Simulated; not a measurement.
# SrBe8C4: a trial structure relaxed, part 4 of 4

The task: take a trial cell of SrBe8C4 to zero force and stress.

DFT PBE, scalar-relativistic, plane waves, PAW. The steps go on from the part before.

## 6. Relaxation on the finer mesh

The end of the coarse run is made exact in the group found at a tolerance of 0.06 Å and reduced to its primitive cell.

input.yaml reads:

```yaml
crystal:
  lattice:
    - [5.0166894733, 0.0, 0.0]
    - [-2.5083447367, 4.3445805268, 0.0]
    - [0.0, 0.0, 9.714958834]
  atoms:
    - { symbol: Sr, position: [0.0, 0.0, 0.5] }
    - { symbol: Be, position: [0.9963723131, 0.4981861565, 0.7494058512] }
    - { symbol: Be, position: [0.5018138435, 0.4981861565, 0.7494058512] }
    - { symbol: Be, position: [0.5018138435, 0.0036276869, 0.7494058512] }
    - { symbol: Be, position: [0.3333333333, 0.6666666667, 0.5] }
    - { symbol: Be, position: [0.6666666667, 0.3333333333, 0.0] }
    - { symbol: Be, position: [0.5018138435, 0.0036276869, 0.2505941488] }
    - { symbol: Be, position: [0.5018138435, 0.4981861565, 0.2505941488] }
    - { symbol: Be, position: [0.9963723131, 0.4981861565, 0.2505941488] }
    - { symbol: C, position: [0.3333333333, 0.6666666667, 0.6677951568] }
    - { symbol: C, position: [0.6666666667, 0.3333333333, 0.1680521437] }
    - { symbol: C, position: [0.6666666667, 0.3333333333, 0.8319478563] }
    - { symbol: C, position: [0.3333333333, 0.6666666667, 0.3322048432] }
basis:
  ecutwfc: 420
kpoints:
  mp_grid: { grid: [12, 12, 4] }
hamiltonian:
  xc: pbe
scf:
  occupations: { method: gaussian, width: 0.1 }
output:
  forces: true
  stress: true
  eigenvalues: true
relax:
  adjacent_minimum: "off"
  f_tol: 0.01
  max_steps: 80
  cell: { stress_tol: 0.05 }
```

Started as:

```console
$ dft run input.yaml --threads 1 --pin off --max-ram 2560MiB --backend cpu --events-out ev --progress --plain --runs-dir out
```

Log:

```text
Warning: RAYON_NUM_THREADS=1 ignored (pool sized by the plan → 1); use --threads N
Engine: dft, aarch64-unknown-linux-gnu
Pseudopotentials: kind: paw
Pseudopotential: Sr, paw, valence charge 10, recommended cutoff 420 eV (normal), Sr.paw
Pseudopotential: Be, paw, valence charge 2, recommended cutoff 420 eV (normal), Be.paw
Pseudopotential: C, paw, valence charge 4, recommended cutoff 420 eV (normal), C.paw
Functional definition: PBE
  parameter kappa = 0.804
  parameter beta = 0.06672455060314922
  exchange = pbe_x(kappa = kappa, mu = beta*pi^2/3)
  correlation = pbe_c(beta = beta)
Crystal: 13 atoms, lattice volume = 211.742 Å³
Basis set: ecut = 420 eV, 4167 PW (Γ), exchange–correlation on 72×72×144 points (8 copies of the dense FFT grid, shifted against one another)
Bands: 34, of which v1, the nominal top of the filled ones, is band 21 counted from 1 (20 counted from 0)
Symmetry: 12 space group operations
Space group: P-6m2 (ITA 187), of the structure as read, at distance tolerance 6.0e-5 Å
k-points: 57 of 576 (time reversal used)
Non-local potential: Sr, projectors of the file, l = 0: 3, l = 1: 2, l = 2: 2
Non-local potential: Be, projectors of the file, l = 0: 2, l = 1: 2, l = 2: 1
Non-local potential: C, projectors of the file, l = 0: 2, l = 1: 2, l = 2: 1
PAW form: soft (Blöchl's): semilocal exchange-correlation on the pseudo side does not see the compensation charge
PAW one-centre angular grid: Sr, 110 points (default); XC on 64 Gauss nodes
PAW one-centre angular grid: Be, 110 points (default); XC on 64 Gauss nodes
PAW one-centre angular grid: C, 110 points (default); XC on 64 Gauss nodes
Initial density: superposition of atomic densities (neutral atoms: chi_scale 0, normalization atom), corrected by the library's trained network
Initial wavefunctions: pseudopotential atomic-orbital guess
Functional: x = pbe(κ = 0.804, μ = 0.2195149727645171), c = pbe(β = 0.06672455060314922)
SCF iter   1: F=—  HF=-5286.114227 eV  |F-HF|=—  |Δ(HF+E_count)|=         —  Δρ=7.96e-3  dr2=6.13e-1  ethr=1.77e-3  ⟨swp⟩=10.9  Hψ=14578  notcnv=0
preconditioner: auto → LDOS  [metal: Δε(μ)=0.032 eV  Ē_g=8.274 eV  σ=0.100 eV  W_gap=0.18  n_scr=36 (ndim 8)  ℏωp=14.9 eV  f_vac=0.077  D(μ)=1.60/eV (n_scr^D=2)  β→1.0]
SCF iter   2: F=—  HF=-5286.013260 eV  |F-HF|=—  |Δ(HF+E_count)|=   1.01e-1  Δρ=5.75e-3  dr2=1.03e-1  ethr=1.46e-3  ⟨swp⟩=2.9  Hψ=3575  notcnv=0  defer=304
SCF iter   3: F=—  HF=-5285.997625 eV  |F-HF|=—  |Δ(HF+E_count)|=   1.56e-2  Δρ=2.37e-3  dr2=1.97e-2  ethr=2.46e-4  ⟨swp⟩=2.0  Hψ=3030  notcnv=0  defer=304
SCF iter   4: F=—  HF=-5285.994027 eV  |F-HF|=—  |Δ(HF+E_count)|=   3.60e-3  Δρ=5.67e-4  dr2=2.39e-3  ethr=4.69e-5  ⟨swp⟩=2.1  Hψ=2490  notcnv=0  defer=304
SCF iter   5: F=—  HF=-5285.993848 eV  |F-HF|=—  |Δ(HF+E_count)|=   1.79e-4  Δρ=2.07e-4  dr2=1.47e-4  ethr=5.69e-6  ⟨swp⟩=2.5  Hψ=2346  notcnv=0  defer=304
SCF iter   6: F=—  HF=-5285.993848 eV  |F-HF|=—  |Δ(HF+E_count)|=   6.22e-8  Δρ=4.75e-5  dr2=5.59e-6  ethr=3.49e-7  ⟨swp⟩=2.1  Hψ=2688  notcnv=0  defer=304
SCF iter   7: F=—  HF=-5285.993840 eV  |F-HF|=—  |Δ(HF+E_count)|=   8.04e-6  Δρ=1.48e-5  dr2=4.70e-7  ethr=1.33e-8  ⟨swp⟩=2.1  Hψ=2773  notcnv=0  defer=304
SCF iter   8: F=-5285.993840 eV  HF=-5285.993840 eV  |F-HF|=9.06e-9  |Δ(HF+E_count)|=   6.28e-7  Δρ=4.42e-6  dr2=6.92e-8  ethr=2.38e-10  ⟨swp⟩=12.8  Hψ=11487  notcnv=0
SCF 1 converged in 8 iterations: F = -5285.993840 eV  dr2 = 6.92e-8
relax step   1: F+E_penalty+E_count = -5285.99384046 eV  Δ(F+E_penalty+E_count) = +0.000e0 eV  max|allowed force component| = 3.311e-2 eV/Å  Δτ_max = 0.0000 Å  P = +0.056 GPa  Ω = 211.742 Å³  (8 SCF iters, dr2 threshold 1.00e-7 eV, accepted)
Crystal: 13 atoms, lattice volume = 211.592 Å³
Basis set: ecut = 420 eV, 4191 PW (Γ), exchange–correlation on 72×72×144 points (8 copies of the dense FFT grid, shifted against one another)
Initial density: handed on by an earlier stage of this run
Initial wavefunctions: those handed on with the density
iter 1 solved again at ethr=9.15e-7 eV; its pass at ethr=3.10e-3 eV (dr2=3.84e-4 eV) is discarded
SCF iter   1: F=—  HF=-5285.995348 eV  |F-HF|=—  |Δ(HF+E_count)|=         —  Δρ=3.07e-4  dr2=4.14e-4  ethr=9.15e-7  ⟨swp⟩=2.8  Hψ=9512  notcnv=0
preconditioner: auto → LDOS  [metal: Δε(μ)=0.034 eV  Ē_g=8.482 eV  σ=0.100 eV  W_gap=0.19  n_scr=36 (ndim 8)  ℏωp=14.9 eV  f_vac=0.077  D(μ)=1.88/eV (n_scr^D=2)  β→1.0]
SCF iter   2: F=—  HF=-5285.995315 eV  |F-HF|=—  |Δ(HF+E_count)|=   3.27e-5  Δρ=1.30e-4  dr2=8.57e-5  ethr=9.15e-7  ⟨swp⟩=2.0  Hψ=2681  notcnv=0
SCF iter   3: F=—  HF=-5285.995286 eV  |F-HF|=—  |Δ(HF+E_count)|=   2.90e-5  Δρ=3.90e-5  dr2=7.80e-6  ethr=2.04e-7  ⟨swp⟩=2.0  Hψ=2682  notcnv=0
SCF iter   4: F=—  HF=-5285.995285 eV  |F-HF|=—  |Δ(HF+E_count)|=   8.23e-7  Δρ=1.18e-5  dr2=6.03e-7  ethr=1.86e-8  ⟨swp⟩=2.7  Hψ=3015  notcnv=0
SCF iter   5: F=-5285.995285 eV  HF=-5285.995285 eV  |F-HF|=5.97e-8  |Δ(HF+E_count)|=   2.01e-8  Δρ=5.36e-6  dr2=1.18e-7  ethr=7.38e-10  ⟨swp⟩=6.7  Hψ=8056  notcnv=0
SCF 2 converged in 5 iterations: F = -5285.995285 eV  dr2 = 1.18e-7
relax step   2: F+E_penalty+E_count = -5285.99528510 eV  Δ(F+E_penalty+E_count) = -1.445e-3 eV  max|allowed force component| = 3.500e-2 eV/Å  Δτ_max = 0.0026 Å  P = +0.029 GPa  Ω = 211.592 Å³  energy of the carried Pulay correction = +9.842e-5 eV  (5 SCF iters, dr2 threshold 3.10e-7 eV, accepted)
Crystal: 13 atoms, lattice volume = 211.180 Å³
iter 1 solved again at ethr=5.05e-6 eV; its pass at ethr=3.10e-3 eV (dr2=2.12e-3 eV) is discarded
SCF iter   1: F=—  HF=-5285.996896 eV  |F-HF|=—  |Δ(HF+E_count)|=         —  Δρ=6.62e-4  dr2=2.16e-3  ethr=5.05e-6  ⟨swp⟩=2.0  Hψ=9573  notcnv=0
preconditioner: auto → LDOS  [metal: Δε(μ)=0.017 eV  Ē_g=8.490 eV  σ=0.100 eV  W_gap=0.09  n_scr=36 (ndim 8)  ℏωp=14.9 eV  f_vac=0.078  D(μ)=1.82/eV (n_scr^D=2)  β→1.0]
SCF iter   2: F=—  HF=-5285.996714 eV  |F-HF|=—  |Δ(HF+E_count)|=   1.82e-4  Δρ=3.63e-4  dr2=7.44e-4  ethr=5.05e-6  ⟨swp⟩=2.0  Hψ=2686  notcnv=0
SCF iter   3: F=—  HF=-5285.996496 eV  |F-HF|=—  |Δ(HF+E_count)|=   2.18e-4  Δρ=5.97e-5  dr2=1.41e-5  ethr=1.77e-6  ⟨swp⟩=2.0  Hψ=2681  notcnv=0
SCF iter   4: F=—  HF=-5285.996506 eV  |F-HF|=—  |Δ(HF+E_count)|=   1.06e-5  Δρ=1.75e-5  dr2=1.05e-6  ethr=3.35e-8  ⟨swp⟩=2.0  Hψ=2909  notcnv=0
SCF iter   5: F=—  HF=-5285.996506 eV  |F-HF|=—  |Δ(HF+E_count)|=   1.37e-7  Δρ=7.50e-6  dr2=2.18e-7  ethr=1.99e-10  ⟨swp⟩=7.4  Hψ=9589  notcnv=0
SCF iter   6: F=-5285.996506 eV  HF=-5285.996506 eV  |F-HF|=2.31e-9  |Δ(HF+E_count)|=   8.15e-9  Δρ=2.22e-6  dr2=1.45e-8  ethr=1.99e-10  ⟨swp⟩=4.9  Hψ=5901  notcnv=0
SCF 3 converged in 6 iterations: F = -5285.996506 eV  dr2 = 1.45e-8
relax step   3: F+E_penalty+E_count = -5285.99650643 eV  Δ(F+E_penalty+E_count) = -1.221e-3 eV  max|allowed force component| = 1.829e-2 eV/Å  Δτ_max = 0.0067 Å  P = +0.005 GPa  Ω = 211.180 Å³  energy of the carried Pulay correction = +3.689e-4 eV  (6 SCF iters, dr2 threshold 8.37e-8 eV, accepted)
Crystal: 13 atoms, lattice volume = 211.239 Å³
iter 1 solved again at ethr=8.69e-8 eV; its pass at ethr=3.10e-3 eV (dr2=3.65e-5 eV) is discarded
SCF iter   1: F=—  HF=-5285.996482 eV  |F-HF|=—  |Δ(HF+E_count)|=         —  Δρ=9.58e-5  dr2=3.66e-5  ethr=8.69e-8  ⟨swp⟩=2.6  Hψ=9001  notcnv=0
preconditioner: auto → LDOS  [metal: Δε(μ)=0.017 eV  Ē_g=8.492 eV  σ=0.100 eV  W_gap=0.10  n_scr=36 (ndim 8)  ℏωp=14.9 eV  f_vac=0.077  D(μ)=1.83/eV (n_scr^D=2)  β→1.0]
SCF iter   2: F=—  HF=-5285.996492 eV  |F-HF|=—  |Δ(HF+E_count)|=   1.05e-5  Δρ=6.88e-5  dr2=2.31e-5  ethr=8.69e-8  ⟨swp⟩=2.0  Hψ=2783  notcnv=0
SCF iter   3: F=—  HF=-5285.996487 eV  |F-HF|=—  |Δ(HF+E_count)|=   5.13e-6  Δρ=6.20e-6  dr2=9.24e-8  ethr=5.50e-8  ⟨swp⟩=2.0  Hψ=2647  notcnv=0
SCF iter   4: F=—  HF=-5285.996481 eV  |F-HF|=—  |Δ(HF+E_count)|=   5.59e-6  Δρ=2.55e-6  dr2=1.99e-8  ethr=4.98e-11  ⟨swp⟩=6.2  Hψ=8046  notcnv=0
SCF iter   5: F=-5285.996481 eV  HF=-5285.996481 eV  |F-HF|=4.13e-10  |Δ(HF+E_count)|=   1.89e-9  Δρ=5.91e-7  dr2=1.42e-9  ethr=4.75e-11  ⟨swp⟩=2.8  Hψ=6223  notcnv=0
SCF 4 converged in 5 iterations: F = -5285.996481 eV  dr2 = 1.42e-9
relax step   4: F+E_penalty+E_count = -5285.99648146 eV  Δ(F+E_penalty+E_count) = +2.497e-5 eV  max|allowed force component| = 7.802e-3 eV/Å  Δτ_max = 0.0010 Å  P = -0.004 GPa  Ω = 211.239 Å³  energy of the carried Pulay correction = +3.300e-4 eV  (5 SCF iters, dr2 threshold 2.09e-8 eV, accepted)
Initial wavefunctions: pseudopotential atomic-orbital guess (no wavefunctions were taken with the density)
iter 1 solved again at ethr=4.67e-6 eV; its pass at ethr=3.10e-3 eV (dr2=1.96e-3 eV) is discarded
SCF iter   1: F=—  HF=-5285.996193 eV  |F-HF|=—  |Δ(HF+E_count)|=         —  Δρ=1.93e-5  dr2=8.76e-8  ethr=4.67e-6  ⟨swp⟩=2.8  Hψ=17355  notcnv=0
eigensolver tolerance schedule: the retry pair's looser diagonalisation over-reported the residual by 22408.41 of it (diagonalisation noise at an unbounded share of the residual, at the tolerance the schedule requests for it); recorded, not acted on — ethr = c·dr2/N_el stays at c = 1.0e-1
SCF iter   2: F=—  HF=-5285.996206 eV  |F-HF|=—  |Δ(HF+E_count)|=   1.36e-5  Δρ=3.96e-6  dr2=1.90e-8  ethr=2.09e-10  ⟨swp⟩=4.1  Hψ=5289  notcnv=0
SCF iter   3: F=—  HF=-5285.996206 eV  |F-HF|=—  |Δ(HF+E_count)|=   3.29e-9  Δρ=8.94e-7  dr2=1.25e-9  ethr=4.53e-11  ⟨swp⟩=2.0  Hψ=3136  notcnv=0
SCF iter   4: F=—  HF=-5285.996206 eV  |F-HF|=—  |Δ(HF+E_count)|=  3.77e-10  Δρ=3.98e-7  dr2=7.12e-10  ethr=2.97e-12  ⟨swp⟩=2.0  Hψ=2909  notcnv=0
SCF iter   5: F=-5285.996206 eV  HF=-5285.996206 eV  |F-HF|=2.27e-11  |Δ(HF+E_count)|=  1.66e-10  Δρ=9.31e-8  dr2=3.28e-11  ethr=1.00e-12  ⟨swp⟩=5.4  Hψ=9010  notcnv=0
SCF 5 converged in 5 iterations: F = -5285.996206 eV  dr2 = 3.28e-11
relax step   5: F+E_penalty+E_count = -5285.99620631 eV  Δ(F+E_penalty+E_count) = +2.751e-4 eV  max|allowed force component| = 7.767e-3 eV/Å  Δτ_max = 0.0000 Å  P = -0.006 GPa  Ω = 211.239 Å³  stress off target by 9.59e-3 GPa  SCF on the basis re-selected at this cell (its energy is not comparable with the rows above)  (5 SCF iters)
basis re-selected at this cell: Δ(F+E_penalty+E_count) = +2.751e-4 eV, ΔP = -0.002 GPa vs the last step (what re-selecting the basis moved, of the pressure what is left beyond the Pulay correction that the steps carried, after the strain that the cell walked since its last selection, with what the two solves' SCF thresholds leave and, on support functions, any second-order correction that the steps lacked; it is no measure of the basis error at this ecutwfc). This SCF's stress stands 9.59e-3 GPa from its target on what of the cell is left free (relax.cell.stress_tol is 5.00e-2 GPa) and its largest allowed force component is 7.77e-3 eV/Å (relax.f_tol is 1.00e-2 eV/Å): within both
SCF converged after 5 iterations
Free energy (F): -5285.996206 eV
Harris-Foulkes:  -5285.996206 eV  (|F-HF|=2.27e-11)
Internal energy: -5285.987054 eV  (E = F + TS)
E sigma→0 (E₀):  -5285.991630 eV
Entropy (-TS):   -0.009153 eV (-0.704 meV/atom)
Fermi energy:    4.385969 eV
--- Per-component energies (eV) ---
  E_band       = -206.422151
  E_kinetic    = 754.485335
  E_local      = -1956.400252  (includes V_loc(G=0)·N_el)
  E_nonlocal   = 352.611619
  E_hartree    = 638.595815
  E_xc         = -515.552706
  E_vxc        = -555.220776  (∫ρ·V_xc dr)
  E_paw        = -3568.771462  (= ΣΔE_a)
  E_vpaw       = -79.089581  (= ΣTr[D̂ρ^β])
  E_aug_tail   = 0.000026  (compensation charges beyond the density's cutoff)
  E_ewald      = -990.955429
  E_smearing   = -0.009153  (= −TS)
  E_closure    = -0.000000  (closes the sum)
  Σ components = -5285.996206   (vs F -5285.996206, Δ=0.00e0)
--- Forces (eV/Å), atoms counted from 1 ---
  atom   1  Sr    -0.00000000     0.00000000     0.00000000
  atom   2  Be     0.00125498     0.00072456    -0.00067684
  atom   3  Be    -0.00125498     0.00072456    -0.00067684
  atom   4  Be     0.00000000    -0.00144913    -0.00067684
  atom   5  Be    -0.00000000     0.00000000     0.00000000
  atom   6  Be     0.00000000    -0.00000000     0.00000000
  atom   7  Be     0.00000000    -0.00144913     0.00067684
  atom   8  Be    -0.00125498     0.00072456     0.00067684
  atom   9  Be     0.00125498     0.00072456     0.00067684
  atom  10  C     -0.00000000     0.00000000    -0.00088083
  atom  11  C      0.00000000    -0.00000000    -0.00776744
  atom  12  C      0.00000000    -0.00000000     0.00776744
  atom  13  C     -0.00000000     0.00000000     0.00088083
  max |Σ_I F_I| component: 4.39e-17 eV/Å
--- Stress (GPa, compression-positive) ---
       -0.004521       0.000000       0.000000
        0.000000      -0.004521       0.000000
        0.000000       0.000000      -0.009586
  P = ⅓ Tr σ = -0.0062 GPa (-0.062 kbar)
--- Band table (eV; the first three rows and the last of 57) ---
  k-point 0: bands = ["-32.3048", "-14.3569", "-14.3293", "-14.3293", "-8.1473", "-7.9289", "-7.3257", "-7.2287", "-1.6907", "-0.6984", "-0.4414", "-0.4414", "-0.3062", "0.1480", "0.1480", "0.2917", "0.4912", "0.4912", "1.0014", "1.0014", "3.7316", "4.5653", "4.5653", "5.4790", "5.4790", "5.8023", "5.8121", "5.9658", "6.5607", "7.0560", "7.0560", "8.3850", "8.3850", "8.5553"]
  k-point 1: bands = ["-32.3048", "-14.3569", "-14.3293", "-14.3293", "-8.1415", "-7.9374", "-7.3185", "-7.2334", "-1.6331", "-0.8797", "-0.4392", "-0.4392", "-0.1446", "0.1229", "0.1229", "0.2396", "0.5414", "0.5414", "0.9700", "0.9700", "3.8852", "4.6474", "4.6474", "5.3507", "5.3507", "5.4165", "5.9367", "6.0551", "6.4718", "7.1583", "7.1583", "8.2484", "8.2484", "8.7485"]
  k-point 2: bands = ["-32.3048", "-14.3569", "-14.3293", "-14.3293", "-8.1353", "-7.9463", "-7.3105", "-7.2390", "-1.5555", "-1.0368", "-0.4370", "-0.4370", "0.0225", "0.1013", "0.1013", "0.1377", "0.5941", "0.5941", "0.9321", "0.9321", "4.0961", "4.7664", "4.7664", "5.0996", "5.1909", "5.1909", "5.9480", "6.1834", "6.3479", "7.2655", "7.2655", "8.1227", "8.1227", "8.9046"]
  k-point 56: bands = ["-32.3035", "-14.3738", "-14.3593", "-14.3427", "-7.9019", "-7.8493", "-7.3289", "-7.2494", "-1.3830", "-1.1428", "-1.0153", "-0.9632", "-0.8930", "-0.7485", "0.2809", "0.4896", "0.5185", "0.8047", "0.9024", "0.9360", "4.5611", "5.0452", "5.4514", "6.0994", "6.1532", "6.4036", "6.4292", "6.8349", "7.2873", "7.4512", "8.0743", "8.3232", "8.8266", "9.0291"]
--- Relaxed structure (4 steps of the walk, 4 accepted, 1 SCFs on fresh bases) ---
  F+E_penalty+E_count = -5285.99620631 eV   max|allowed force component| = 7.767e-3 eV/Å   (the final SCF, on the basis selected at the relaxed cell)
  cell:  # Å, volume = 211.2393 Å³
    - [4.995643913949491, 2.8746561174201804e-11, 0.0]
    - [-2.4978219569996405, 4.326354537727008, 0.0]
    - [0.0, 0.0, 9.773747211720162]
  atoms:
    - { symbol: Sr, position: [1.6100018056499077e-17, -4.941305983604292e-17, 0.5000000000000001] }
    - { symbol: Be, position: [0.995920362944656, 0.497960181472328, 0.7488857243488493] }
    - { symbol: Be, position: [0.5020398185276721, 0.49796018147232807, 0.7488857243488493] }
    - { symbol: Be, position: [0.5020398185276721, 0.0040796370553440355, 0.7488857243488493] }
    - { symbol: Be, position: [0.3333333333333335, 0.6666666666666669, 0.5000000000000001] }
    - { symbol: Be, position: [0.6666666666666669, 0.33333333333333337, -2.575414941205594e-20] }
    - { symbol: Be, position: [0.5020398185276721, 0.0040796370553440355, 0.25111427565115096] }
    - { symbol: Be, position: [0.5020398185276721, 0.49796018147232807, 0.25111427565115096] }
    - { symbol: Be, position: [0.995920362944656, 0.497960181472328, 0.25111427565115096] }
    - { symbol: C, position: [0.3333333333333335, 0.6666666666666669, 0.6668856913183293] }
    - { symbol: C, position: [0.6666666666666669, 0.33333333333333337, 0.16730106316398885] }
    - { symbol: C, position: [0.6666666666666669, 0.33333333333333337, 0.8326989368360115] }
    - { symbol: C, position: [0.3333333333333335, 0.6666666666666669, 0.33311430868167086] }
```

Wall time 2.8 min (1 thread of Arm Neoverse V2, shared host); peak memory 0.62 GiB.

Step by step:

| step | energy from step 1 (eV/cell) | largest force component (eV/Å) | pressure (GPa) | volume (Å³) |
| --- | --- | --- | --- | --- |
| 1 | 0.0000 | 0.0331 | 0.06 | 211.74 |
| 2 | -0.0014 | 0.0350 | 0.03 | 211.59 |
| 3 | -0.0027 | 0.0183 | 0.01 | 211.18 |
| 4 | -0.0026 | 0.0078 | 0.00 | 211.24 |
| 5 | -0.0024 | 0.0078 | -0.01 | 211.24 |

Step 1 is the start. Step 5 repeats the geometry before it on a plane-wave basis chosen anew for that cell, so its energy need not be comparable with the rows above.

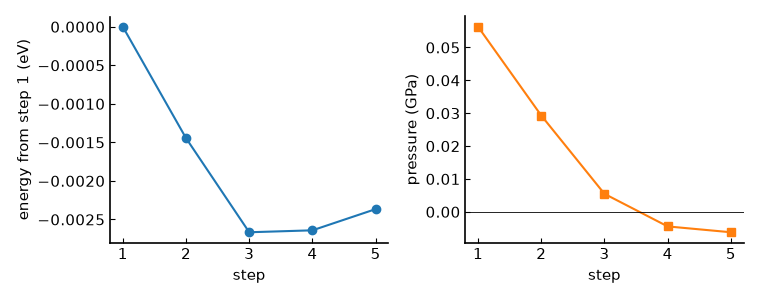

Energy and pressure along the relaxation.

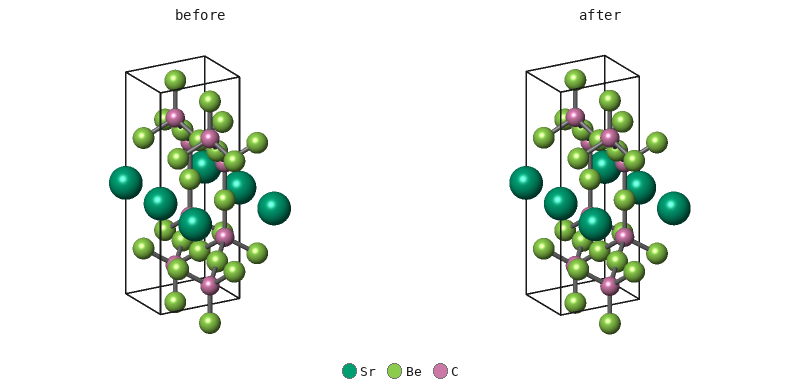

Before and after, at one scale. The change is too small to see at this scale.

|  | before | after | change |
| --- | --- | --- | --- |
| a (Å) | 5.017 | 4.996 | -0.4 % |
| b (Å) | 5.017 | 4.996 | -0.4 % |
| c (Å) | 9.715 | 9.774 | +0.6 % |
| volume (Å³/atom) | 16.29 | 16.25 | -0.2 % |
| shortest distance (Å) | 1.630 | 1.631 | +0.1 % |
| space group (0.01 Å) | P-6m2 | P-6m2 | same |

The run keeps the 12 symmetry operations of the start, so it could not have lowered the symmetry.

## 7. Outcome

What follows sums up all 4 parts. Changes of volume or cell count from the first structure of part 1.

```
                              quantity                                                                       value
symmetry at the end (tolerance 0.05 Å)                                                 space group P-6m2 (No. 187)
                     conventional cell  a = 4.996 Å, b = 4.996 Å, c = 9.774 Å, α = 90.00°, β = 90.00°, γ = 120.00°
                                volume                                                               16.25 Å³/atom
              energy over the elements                                                               +0.32 eV/atom
                       gap on the mesh                                                                none (metal)
```

**Reading.** The space group P-6m2 (No. 187) is kept, and the volume per atom shrinks by 4.8 % from the first guess. The formation energy is positive, so the separate elements lie lower. No finished test with a distortion of lower symmetry is shown, so the end may be a saddle point. Other magnetic orders were not searched.
